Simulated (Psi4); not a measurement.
**PBE0/def2-QZVPPD (density fitting, sweep point 7) run of CHBrF2 (bromodifluoromethane)**

What is the energy change on altering one bond length of CHBrF2 (bromodifluoromethane) at PBE0/def2-QZVPPD (density fitting, sweep point 7)? 

Program for the calculation: Psi4 1.11.

## Step 1: The molecule

CHBrF2: 5 atoms, total charge 0, spin state singlet. SMILES: `FC(F)Br`. Geometry: relaxed at PBE0-D4/def2-TZVP.

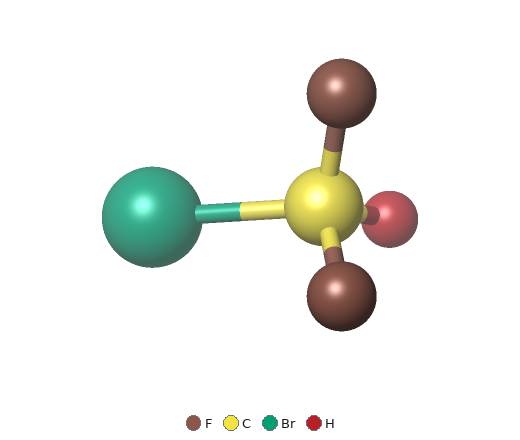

Viewed from a chosen angle; fluorine brown, carbon yellow, bromine teal, hydrogen red.

## Step 2: The energy at PBE0/def2-QZVPPD (density fitting, sweep point 7)

Input file chbrf2.py:

```python
import psi4

psi4.set_memory(1600000000)
psi4.set_num_threads(1)
psi4.core.set_output_file('run.log', False)

mol = psi4.geometry("""
F      0.174340    -0.623850     1.201130
C      0.141760     0.019230     0.034970
F      0.707870    -0.753840    -0.890480
Br    -1.695370     0.389750    -0.456680
H      0.671400     0.968700     0.111060
symmetry c1
""")

psi4.set_options({
    'puream': True,
    'scf_type': 'df',
    'dft_radial_points': 99,
    'dft_spherical_points': 590,
})

energy_value = psi4.energy("pbe0/def2-QZVPPD")
print(f'pbe0/def2-QZVPPD energy: {energy_value:.10f} Eh')
```

Started as:

```console
$ python chbrf2.py
```

run.log:

```text
[...]
  Running in c1 symmetry.
[...]
  Nuclear repulsion =  258.805637758764249
[...]
  Multiplicity = 1
[...]
  Nalpha       = 30
  Nbeta        = 30
[...]
    Number of basis functions: 326
[...]
   @DF-RKS iter   1: -2811.74266443951637   -1.30058e+00   6.61969e-03 ADIIS/DIIS
[...]
   @DF-RKS iter   8: -2812.18148490236854   -2.01751e-07   3.96359e-07 DIIS
[...]
    Orbital Energies [Eh]
    ---------------------
    Doubly Occupied:
       1A   -483.278812     2A    -62.666287     3A    -56.440969
       4A    -56.437624     5A    -56.437598     6A    -24.819751
       7A    -24.819744     8A    -10.455518     9A     -8.792765
      10A     -6.602868    11A     -6.592447    12A     -6.592346
      13A     -2.688713    14A     -2.685594    15A     -2.685514
      16A     -2.676859    17A     -2.676858    18A     -1.338516
      19A     -1.275195    20A     -0.848036    21A     -0.725870
      22A     -0.615832    23A     -0.610368    24A     -0.566006
      25A     -0.484323    26A     -0.464967    27A     -0.460509
      28A     -0.381795    29A     -0.326770    30A     -0.325841
[...]
  @DF-RKS Final Energy: -2812.18148490236854
   => Energetics <=
    Nuclear Repulsion Energy =            258.8056377587642487
    One-Electron Energy =               -4428.2051811534129229
    Two-Electron Energy =                1445.9403990228113344
    DFT Exchange-Correlation Energy =     -88.7223405305318806
    Empirical Dispersion Energy =           0.0000000000000000
    VV10 Nonlocal Energy =                  0.0000000000000000
    Total Energy =                      -2812.1814849023689931
[...]
 Multipole Moments:
 ------------------------------------------------------------------------------------
     Multipole            Electronic (a.u.)      Nuclear  (a.u.)        Total (a.u.)
 ------------------------------------------------------------------------------------
 L = 1.  Multiply by 2.5417464519 to convert [e a0] to [Debye]
 Dipole X            :         -5.5603665            5.8091843            0.2488178
 Dipole Y            :          1.1335923           -0.6585486            0.4750437
 Dipole Z            :         -1.4887797            1.5227463            0.0339665
 Magnitude           :                                                    0.5373365
[...]
```

The script printed:

```text
pbe0/def2-QZVPPD energy: -2812.1814849024 Eh
```

Run time: 64 s. Hardware: 1 thread of Intel Xeon at 2.70GHz, shared host; peak memory 1.3 GiB.

## Step 3: The distorted shape at the same level

Input file run.py:

```python
import psi4

psi4.set_memory('1600 MB')
psi4.set_num_threads(1)
psi4.set_output_file('psi4.out', False)

mol = psi4.geometry("""
F      0.541723    -0.697945     1.299449
C      0.509143    -0.054865     0.133289
F      1.075253    -0.827935    -0.792161
Br    -1.695370     0.389750    -0.456680
H      1.038783     0.894605     0.209379
symmetry c1
""")

psi4.set_options({
    'basis': 'def2-QZVPPD',
    'puream': True,
    'scf_type': 'df',
    'dft_radial_points': 99,
    'dft_spherical_points': 590,
})

e = psi4.energy('pbe0', molecule=mol)
print(f'pbe0 energy: {e:.10f} Eh')
```

Started as:

```console
$ python run.py
```

psi4.out:

```text
[...]
  Running in c1 symmetry.
[...]
  Nuclear repulsion =  234.178256357505262
[...]
  Multiplicity = 1
[...]
  Nalpha       = 30
  Nbeta        = 30
[...]
    Number of basis functions: 326
[...]
   @DF-RKS iter   1: -2811.67223506030405   -1.50906e+00   6.71964e-03 ADIIS/DIIS
[...]
   @DF-RKS iter   8: -2812.15374461688089   -1.39114e-07   9.88789e-07 DIIS
[...]
    Orbital Energies [Eh]
    ---------------------
    Doubly Occupied:
       1A   -483.266718     2A    -62.652945     3A    -56.428044
       4A    -56.424290     5A    -56.424289     6A    -24.844721
       7A    -24.844713     8A    -10.482225     9A     -8.777867
      10A     -6.588376    11A     -6.577147    12A     -6.577143
      13A     -2.673684    14A     -2.670635    15A     -2.670631
      16A     -2.661412    17A     -2.661412    18A     -1.356690
      19A     -1.294371    20A     -0.793982    21A     -0.747348
      22A     -0.628680    23A     -0.626348    24A     -0.575303
      25A     -0.500481    26A     -0.478647    27A     -0.474091
      28A     -0.358982    29A     -0.310084    30A     -0.309912
[...]
  @DF-RKS Final Energy: -2812.15374461688089
   => Energetics <=
    Nuclear Repulsion Energy =            234.1782563575052620
    One-Electron Energy =               -4379.1362136413345070
    Two-Electron Energy =                1421.4415654077492945
    DFT Exchange-Correlation Energy =     -88.6373527408008215
    Empirical Dispersion Energy =           0.0000000000000000
    VV10 Nonlocal Energy =                  0.0000000000000000
    Total Energy =                      -2812.1537446168808856
[...]
 Multipole Moments:
 ------------------------------------------------------------------------------------
     Multipole            Electronic (a.u.)      Nuclear  (a.u.)        Total (a.u.)
 ------------------------------------------------------------------------------------
 L = 1.  Multiply by 2.5417464519 to convert [e a0] to [Debye]
 Dipole X            :         -6.0900288            6.8126883            0.7226595
 Dipole Y            :          1.2033657           -0.8609385            0.3424272
 Dipole Z            :         -1.6282259            1.7913039            0.1630780
 Magnitude           :                                                    0.8161419
[...]
```

The script printed:

```text
pbe0 energy: -2812.1537446169 Eh
```

Wall time 56 s (1 thread of Intel Xeon at 2.70GHz, shared host); peak memory 1.3 GiB.

## Step 4: Summary of results

Level: PBE0/def2-QZVPPD (density fitting, sweep point 7).

```
                                                          quantity           value
                                         first shape: total energy  -2812.18148 Eh
                                        first shape: dipole moment          1.37 D
                                          first shape: HOMO energy        -8.87 eV
                                          first shape: LUMO energy        -0.71 eV
                                        first shape: HOMO–LUMO gap         8.15 eV
                                     distorted shape: total energy  -2812.15374 Eh
                                    distorted shape: dipole moment          2.07 D
                                      distorted shape: HOMO energy        -8.43 eV
                                      distorted shape: LUMO energy        -2.86 eV
                                    distorted shape: HOMO–LUMO gap         5.57 eV
energy change with the C2–Br4 bond stretched from 1.938 to 2.325 Å        0.755 eV
```

**Reading.** With the C2–Br4 bond stretched from 1.938 to 2.325 Å the energy rises by 0.75 eV (17.4 kcal/mol). The first shape isn't relaxed at this level, so the change isn't measured from a minimum.
